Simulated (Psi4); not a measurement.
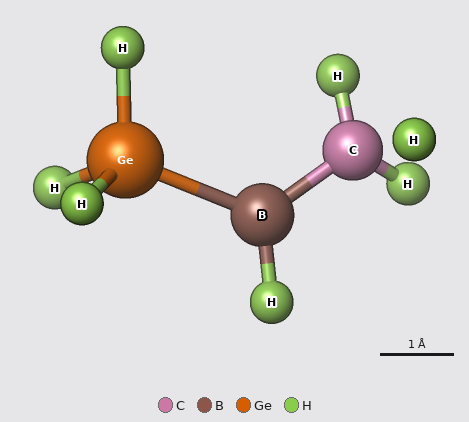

*The input geometry (ball-and-stick view, seen on its broad side). Sticks mark near contacts.*

## CH₇BGe: single-point calculation (part 1 of 2)

- system: CH₇BGe
- method: r2SCAN/def2-SVP, UKS, dispersion D4 (Psi4 1.11)

**Output**
```
Psi4 1.11 release

   => Loading Basis Set <=

    Name: DEF2-SVP
    Role: ORBITAL
    Keyword: BASIS

         ---------------------------------------------------------
                                   SCF
                              UHF Reference
                        1 Threads,   1525 MiB Core
         ---------------------------------------------------------

  ==> Geometry <==

    Molecular point group: c1
    Full point group: C1

    Geometry (in Angstrom), charge = 0, multiplicity = 1:

       Center              X                  Y                   Z               Mass
    ------------   -----------------  -----------------  -----------------  -----------------
         C           -1.865553502135     1.313169883171    -1.066076845032    12.000000000000
         B           -0.668153502135     0.342169883171    -1.206076845032    11.009305360000
         GE           0.457046497865    -0.319430116829     0.395223154968    73.921177761000
         H           -2.626853502135     1.213669883171    -1.843376845032     1.007825032230
         H           -1.030356502135     3.093902883171    -1.371895845032     1.007825032230
         H           -2.331353502135     1.363869883171    -0.080576845032     1.007825032230
         H           -0.328253502135    -0.016530116829    -2.299376845032     1.007825032230
         H            0.264146497865    -1.842230116829     0.561923154968     1.007825032230
         H            0.074946497865     0.336269883171     1.737623154968     1.007825032230
         H            1.966246497865    -0.093130116829     0.175723154968     1.007825032230

  Running in c1 symmetry.

  Rotational constants: A =      0.79839  B =      0.10094  C =      0.09692 [cm^-1]
  Rotational constants: A =  23935.15898  B =   3026.24624  C =   2905.52804 [MHz]
  Nuclear repulsion =  158.063553352130839

  Charge       = 0
  Multiplicity = 1
  Electrons    = 50
  Nalpha       = 25
  Nbeta        = 25

  ==> Algorithm <==

  SCF Algorithm Type is DF.
  DIIS enabled.
  MOM disabled.
  Fractional occupation disabled.
  Guess Type is SAD.
  Energy threshold   = 1.00e-06
  Density threshold  = 1.00e-06
  Integral threshold = 1.00e-12

  ==> Primary Basis <==

  Basis Set: DEF2-SVP
    Blend: DEF2-SVP
    Number of shells: 45
    Number of basis functions: 95
    Number of Cartesian functions: 100
    Spherical Harmonics?: true
    Max angular momentum: 2

   => Loading Basis Set <=

    Name: (DEF2-SVP AUX)
    Role: JKFIT
    Keyword: DF_BASIS_SCF

  ==> Integral Setup <==

  DFHelper Memory: AOs need 0.040 GiB; user supplied 1.118 GiB.
  SCF_SUBTYPE=INCORE selected. In-core MEM_DF algorithm will be used.
  Using in-core AOs.

  ==> MemDFJK: Density-Fitted J/K Matrices <==

    J tasked:                   Yes
    K tasked:                   Yes
    wK tasked:                   No
    Memory [MiB]:              1144
    Algorithm:                 Core
    Schwarz Cutoff:           1E-12
    Mask sparsity (%):       2.9030
    Fitting Condition:        1E-10

   => Auxiliary Basis Set <=

  Basis Set: (DEF2-SVP AUX)
    Blend: DEF2-UNIVERSAL-JKFIT
    Number of shells: 152
    Number of basis functions: 542
    Number of Cartesian functions: 689
    Spherical Harmonics?: true
    Max angular momentum: 5

  Minimum eigenvalue in the overlap matrix is 3.5096964079E-03.
  Reciprocal condition number of the overlap matrix is 6.7573188660E-04.
    Using symmetric orthogonalization.

  ==> Pre-Iterations <==

  SCF Guess: Superposition of Atomic Densities via on-the-fly atomic UHF (no occupation information).

   -------------------------
    Irrep   Nso     Nmo
   -------------------------
     A         95      95
   -------------------------
    Total      95      95
   -------------------------

  ==> Iterations <==

                           Total Energy        Delta E     RMS |[F,P]|

   @DF-UHF iter SAD: -2136.79804524704650   -2.13680e+03   0.00000e+00
  Mixing beta HOMO/LUMO orbitals (25,26)
   @DF-UHF iter   1: -2140.21742512984474   -3.41938e+00   2.26194e-02 ADIIS/DIIS
   @DF-UHF iter   2: -2140.55663419724897   -3.39209e-01   2.05481e-02 ADIIS/DIIS
   @DF-UHF iter   3: -2141.11977667791007   -5.63142e-01   1.23511e-02 ADIIS/DIIS
   @DF-UHF iter   4: -2141.49761641851728   -3.77840e-01   9.45464e-04 ADIIS/DIIS
   @DF-UHF iter   5: -2141.51628314590698   -1.86667e-02   3.93943e-04 ADIIS/DIIS
   @DF-UHF iter   6: -2141.52085375565821   -4.57061e-03   2.18331e-04 ADIIS/DIIS
   @DF-UHF iter   7: -2141.52266375736281   -1.81000e-03   1.80466e-04 ADIIS/DIIS
   @DF-UHF iter   8: -2141.52401495353251   -1.35120e-03   1.82865e-04 ADIIS/DIIS
   @DF-UHF iter   9: -2141.52428573454290   -2.70781e-04   1.86573e-04 ADIIS/DIIS
   @DF-UHF iter  10: -2141.52247215742818    1.81358e-03   1.24164e-04 ADIIS/DIIS
   @DF-UHF iter  11: -2141.52220512066015    2.67037e-04   5.09363e-05 DIIS
   @DF-UHF iter  12: -2141.52228535072072   -8.02301e-05   2.33849e-05 DIIS
   @DF-UHF iter  13: -2141.52230170076973   -1.63500e-05   9.24361e-06 DIIS
   @DF-UHF iter  14: -2141.52230467212121   -2.97135e-06   3.14210e-06 DIIS
   @DF-UHF iter  15: -2141.52230495072990   -2.78609e-07   9.78730e-07 DIIS
  Energy and wave function converged.

    Negative totally symmetric eigenvalue detected: -0.104059
    Wavefunction unstable!
    Lowest UHF->UHF stability eigenvalues:
       A -0.104059

    Rotating orbitals by 0.5 * pi / 2 radians along unstable eigenvector.
    Running SCF again with the rotated orbitals.
   @DF-UHF iter  16: -2141.29343374830296   -2.14129e+03   3.00656e-03 ADIIS/DIIS
   @DF-UHF iter  17: -2141.49699479530454   -2.03561e-01   1.37980e-03 ADIIS/DIIS
   @DF-UHF iter  18: -2141.53420137128614   -3.72066e-02   5.79195e-04 ADIIS/DIIS
   @DF-UHF iter  19: -2141.54092769100589   -6.72632e-03   2.42186e-04 ADIIS/DIIS
   @DF-UHF iter  20: -2141.54262755340415   -1.69986e-03   1.11151e-04 ADIIS/DIIS
   @DF-UHF iter  21: -2141.54302428509163   -3.96732e-04   3.88608e-05 DIIS
   @DF-UHF iter  22: -2141.54305100863530   -2.67235e-05   1.93470e-05 DIIS
   @DF-UHF iter  23: -2141.54305907431308   -8.06568e-06   7.05556e-06 DIIS
   @DF-UHF iter  24: -2141.54306030494126   -1.23063e-06   3.16150e-06 DIIS
   @DF-UHF iter  25: -2141.54306059689452   -2.91953e-07   1.20763e-06 DIIS
   @DF-UHF iter  26: -2141.54306064360298   -4.67085e-08   5.89439e-07 DIIS
    Wavefunction stable under totally symmetric rotations.
    Lowest totally symmetric eigenvalue: 0.102323
    Lowest UHF->UHF stability eigenvalues:
       A 0.102323

    Stability analysis over.

  ==> Post-Iterations <==

   @Spin Contamination Metric:   6.338560696E-01
   @S^2 Expected:                0.000000000E+00
   @S^2 Observed:                6.338560696E-01
   @S   Expected:                0.000000000E+00
   @S   Observed:                0.000000000E+00

    Orbital Energies [Eh]
    ---------------------

    Alpha Occupied:

       1A   -405.177126     2A    -52.105643     3A    -46.206781
       4A    -46.206670     5A    -46.206396     6A    -11.269323
       7A     -7.621562     8A     -7.161597     9A     -5.139940
      10A     -5.139692    11A     -5.138637    12A     -1.613774
      13A     -1.613615    14A     -1.611169    15A     -1.609542
      16A     -1.609313    17A     -0.958293    18A     -0.735826
      19A     -0.642666    20A     -0.593724    21A     -0.513267
      22A     -0.463116    23A     -0.453268    24A     -0.430302
      25A     -0.395895

    Alpha Virtual:

      26A      0.066063    27A      0.104738    28A      0.173439
      29A      0.193491    30A      0.204980    31A      0.218490
      32A      0.239737    33A      0.255079    34A      0.302662
      35A      0.332943    36A      0.359228    37A      0.429610
      38A      0.449206    39A      0.457232    40A      0.464341
      41A      0.525540    42A      0.554665    43A      0.580693
      44A      0.609352    45A      0.662589    46A      0.670024
      47A      0.697717    48A      0.702836    49A      0.767777
      50A      0.794899    51A      0.814297    52A      0.844501
      53A      0.882384    54A      0.891351    55A      0.930960
      56A      0.966556    57A      1.074261    58A      1.106911
      59A      1.158676    60A      1.224889    61A      1.330672
      62A      1.477034    63A      1.584209    64A      1.595087
      65A      1.642423    66A      1.669202    67A      1.717214
      68A      1.738385    69A      1.771546    70A      1.787930
      71A      1.844212    72A      1.928604    73A      1.949274
      74A      1.961819    75A      2.027280    76A      2.044394
      77A      2.054920    78A      2.142131    79A      2.167459
      80A      2.198748    81A      2.206918    82A      2.239866
      83A      2.288634    84A      2.316353    85A      2.579649
      86A      2.610630    87A      2.751368    88A      2.860683
      89A      2.887758    90A      2.914408    91A      3.065074
      92A      3.099993    93A      3.114372    94A      3.138805
      95A      3.314870

    Beta Occupied:

       1A   -405.177143     2A    -52.105640     3A    -46.206772
       4A    -46.206667     5A    -46.206399     6A    -11.251962
       7A     -7.621323     8A     -7.161617     9A     -5.139916
      10A     -5.139712    11A     -5.138667    12A     -1.613771
      13A     -1.613533    14A     -1.611158    15A     -1.609528
      16A     -1.609311    17A     -0.898759    18A     -0.732901
      19A     -0.634303    20A     -0.582043    21A     -0.507485
      22A     -0.479668    23A     -0.457835    24A     -0.451239
      25A     -0.396413

    Beta Virtual:

      26A      0.029090    27A      0.153971    28A      0.178625
      29A      0.195521    30A      0.212702    31A      0.223751
      32A      0.241155    33A      0.260368    34A      0.303578
      35A      0.333440    36A      0.361270    37A      0.430949
      38A      0.449135    39A      0.457658    40A      0.465936
      41A      0.529474    42A      0.555929    43A      0.580151
      44A      0.604981    45A      0.623701    46A      0.670035
      47A      0.674686    48A      0.702736    49A      0.770340
      50A      0.807969    51A      0.822167    52A      0.874079
      53A      0.894809    54A      0.904965    55A      0.939950
      56A      0.965773    57A      1.076679    58A      1.109821
      59A      1.160220    60A      1.241734    61A      1.340583
      62A      1.495307    63A      1.585586    64A      1.589069
      65A      1.622355    66A      1.642657    67A      1.652309
      68A      1.719004    69A      1.738047    70A      1.780682
      71A      1.843856    72A      1.928295    73A      1.935959
      74A      1.949808    75A      2.028091    76A      2.045901
      77A      2.055431    78A      2.123319    79A      2.169510
      80A      2.200188    81A      2.206946    82A      2.244353
      83A      2.311111    84A      2.336821    85A      2.609684
      86A      2.635285    87A      2.762441    88A      2.861217
      89A      2.891640    90A      2.914566    91A      3.066472
      92A      3.100174    93A      3.114436    94A      3.148418
      95A      3.324296

    Final Occupation by Irrep:
              A
    DOCC [    25 ]
    SOCC [     0 ]
    NA   [    25 ]
    NB   [    25 ]

  @DF-UHF Final Energy: -2141.54306064360298

   => Energetics <=

    Nuclear Repulsion Energy =            158.0635533521308389
    One-Electron Energy =               -3298.0422388878878337
    Two-Electron Energy =                 998.4356248921542374
    Total Energy =                      -2141.5430606436029848

  UHF NO Occupations:
  HONO-2 :   23  A 1.9994499
  HONO-1 :   24  A 1.9980071
  HONO-0 :   25  A 1.6103610
  LUNO+0 :   26  A 0.3896390
  LUNO+1 :   27  A 0.0019929
  LUNO+2 :   28  A 0.0005501
  LUNO+3 :   29  A 0.0004762

Computation Completed

Properties will be evaluated at   0.000000,   0.000000,   0.000000 [a0]

Properties computed using the SCF density matrix

 Multipole Moments:

 ------------------------------------------------------------------------------------
     Multipole            Electronic (a.u.)      Nuclear  (a.u.)        Total (a.u.)
 ------------------------------------------------------------------------------------

 L = 1.  Multiply by 2.5417464519 to convert [e a0] to [Debye]
 Dipole X            :          6.9046685           -7.4078740           -0.5032056
 Dipole Y            :         -6.3560488            6.4702846            0.1142358
 Dipole Z            :          5.2555205           -5.4795656           -0.2240451
 Magnitude           :                                                    0.5625494

 ------------------------------------------------------------------------------------

	total time  =          5 seconds =       0.08 minutes

   => Loading Basis Set <=

    Name: DEF2-SVP
    Role: ORBITAL
    Keyword: BASIS

   => R2SCAN-D4(BJ,EEQ)ATM: Empirical Dispersion <=

        a1 =       0.515592
        a2 =       5.773429
       alp =      16.000000
        s6 =       1.000000
        s8 =       0.601875
        s9 =       1.000000
        ga =       3.000000
        gc =       2.000000
        wf =       6.000000

         ---------------------------------------------------------
                                   SCF
                              UKS Reference
                        1 Threads,   1525 MiB Core
         ---------------------------------------------------------

  ==> Geometry <==

    Molecular point group: c1
    Full point group: C1

    Geometry (in Angstrom), charge = 0, multiplicity = 1:
```

The Psi4 run behind this (10 atoms in its input) took 41 s of wall time on one thread of Intel Xeon Platinum 8259CL (Skylake/Cascade Lake). Command: `psi4 -i calc.in -o calc.out -n 1`. The host was shared with other jobs, which can slow a run.
